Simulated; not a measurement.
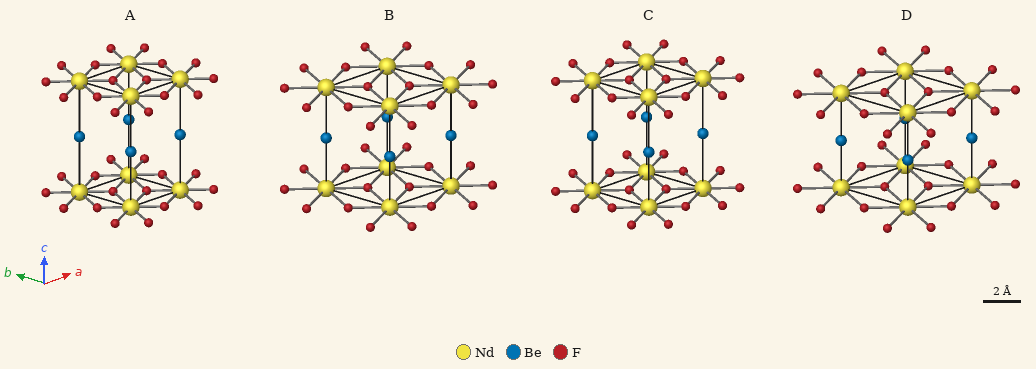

4 geometries from one relaxation of crystalline NdBeF₂ (a generated structure, set up in P6/mmm) (coarse preliminary run), in shuffled order. Style: ball-and-stick. Shown: the cell of the calculation, from a free direction.

Method: DFT PBE, scalar-relativistic, plane waves, PAW; 4f electrons in the core of a trivalent norm-conserving potential. Settings: plane-wave cutoff 660 eV; k-point mesh 6 × 6 × 4; occupations gaussian; smearing width 0.1 eV; no spin polarisation; cell and atoms relaxed; force threshold 0.04 eV/Å; at most 70 steps.

Put them in the order of the run, from the start to the converged end.

Answer. A, C, B, D. They are steps 0, 2, 5, 11, at +4313 meV per atom, +1408 meV per atom, +104 meV per atom relative to the last. Over 9 accepted moves (11 points after the start) the energy falls by 4313 meV per atom. All forces vanish by symmetry, so only the cell relaxes. The pressure goes from 143.84 to 0.09 GPa. At 2 points the geometry stayed and the basis and grid were re-selected for the new cell (energy shift of 28.9 meV per atom at most each time). No atom moves by more than 0.005 Å relative to the cell. The drawn cell changes as follows: a = b 3.209 → 4.168 Å (+29.9 %), c 7.330 → 6.226 Å (−15.1 %); the volume changes by +43.3 %. Near-neighbour distances that change, for instance: Nd–Nd 3.209 → 4.168 Å, F–Nd 1.853 → 2.406 Å. The space group stays P6/mmm (No. 191).

Limits of the set-up: layers or molecules are held without a dispersion correction, so their spacing is unreliable.

The PBE cell relaxation behind this (4 atoms in its input) took 84 s (wall time) on one thread of Intel Xeon at 2.5 GHz (Skylake/Cascade Lake), with a peak memory of 0.41 GiB. Launch command: `dft run input.yaml --threads 1 --pin off --max-ram 2560MiB --backend cpu --events-out ev --progress --plain --runs-dir out`. The host was shared, and the program was a development build.
